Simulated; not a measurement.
Input

```
crystal:
  periodic: [false, false, false]
  atoms:
    - {symbol: Zr, position_ang: [0.306609, 0.042427, -0.000114]}
    - {symbol: C, position_ang: [-1.569773, -0.219902, 1.574524]}
    - {symbol: C, position_ang: [-0.875914, 0.964995, 1.991584]}
    - {symbol: C, position_ang: [0.402258, 0.559277, 2.494585]}
    - {symbol: C, position_ang: [0.497422, -0.853801, 2.389919]}
    - {symbol: C, position_ang: [-0.715460, -1.347541, 1.818490]}
    - {symbol: H, position_ang: [-2.594791, -0.261303, 1.187630]}
    - {symbol: H, position_ang: [-1.251082, 1.994502, 1.946855]}
    - {symbol: H, position_ang: [1.192452, 1.231873, 2.846795]}
    - {symbol: H, position_ang: [1.375041, -1.458095, 2.645462]}
    - {symbol: H, position_ang: [-0.947076, -2.399549, 1.610629]}
    - {symbol: C, position_ang: [-1.571289, -0.142600, -1.582121]}
    - {symbol: C, position_ang: [-0.629122, -1.148908, -1.983127]}
    - {symbol: C, position_ang: [0.528473, -0.476111, -2.490060]}
    - {symbol: C, position_ang: [0.308581, 0.924150, -2.401400]}
    - {symbol: C, position_ang: [-0.986553, 1.144149, -1.835990]}
    - {symbol: H, position_ang: [-2.581906, -0.325535, -1.198934]}
    - {symbol: H, position_ang: [-0.766952, -2.235341, -1.925611]}
    - {symbol: H, position_ang: [1.449278, -0.960866, -2.832840]}
    - {symbol: H, position_ang: [1.031474, 1.704701, -2.663079]}
    - {symbol: H, position_ang: [-1.445906, 2.121131, -1.642181]}
    - {symbol: C, position_ang: [1.636499, 1.885181, 0.107914]}
    - {symbol: N, position_ang: [2.245542, 2.899138, 0.169399]}
    - {symbol: C, position_ang: [2.057369, -1.408288, -0.087977]}
    - {symbol: N, position_ang: [2.904838, -2.233674, -0.140361]}
basis:
  gaussian: {orbitals: def2-TZVP, fitting: {mean_field: def2-universal-jkfit}, initial_orbitals: start.molden}
total_charge: -1
magnetization: {spin_polarized: true, initial_magnetization: 1}
hamiltonian: {xc: pbe0, dispersion: d4}
scf: {omitted_lower_state_checks: [starts]}
output: {orbitals: {seedname: orbitals}}
```

Command:

```sh
dft run in.yaml --threads 2 --pin off --events-out ev --progress --plain --max-ram 32768MiB --backend cuda --devices 0, --max-vram 18GiB
```

Geometry: PBE-D4/def2-SVP; core potentials replace the inner electrons of Zr.

These are results of UKS PBE0-D4/def2-TZVP, not measurements.

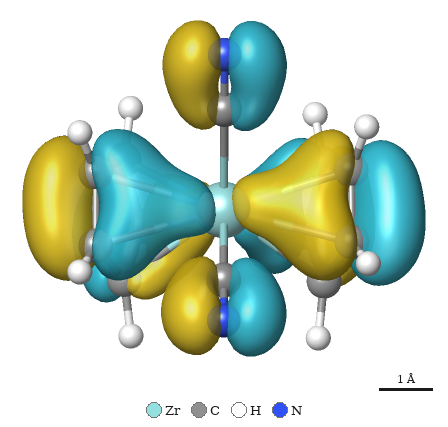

C$_{12}$H$_{10}$N$_{2}$Zr (charge −1, doublet). The HOMO (β) at ±0.08 Å⁻³ᐟ² (yellow and cyan are the two phases), seen from one side.

Question: Describe this orbital and give its energy.

Answer: It lies mainly on C4 (about 10 %), C14 (about 10 %), C12 (about 10 %), C2 (about 10 %), Zr1 (about 10 %), C15 (about 10 %) and C5 (about 10 %). Its energy is −3.59 eV.

Cost: the PBE0-D4/def2-TZVP single point behind this (25 atoms in its input) needed 9 s of wall time on one NVIDIA H100 GPU, with 2 threads of AMD EPYC 7R13. The host and GPU were shared with other jobs. The program was a development build.
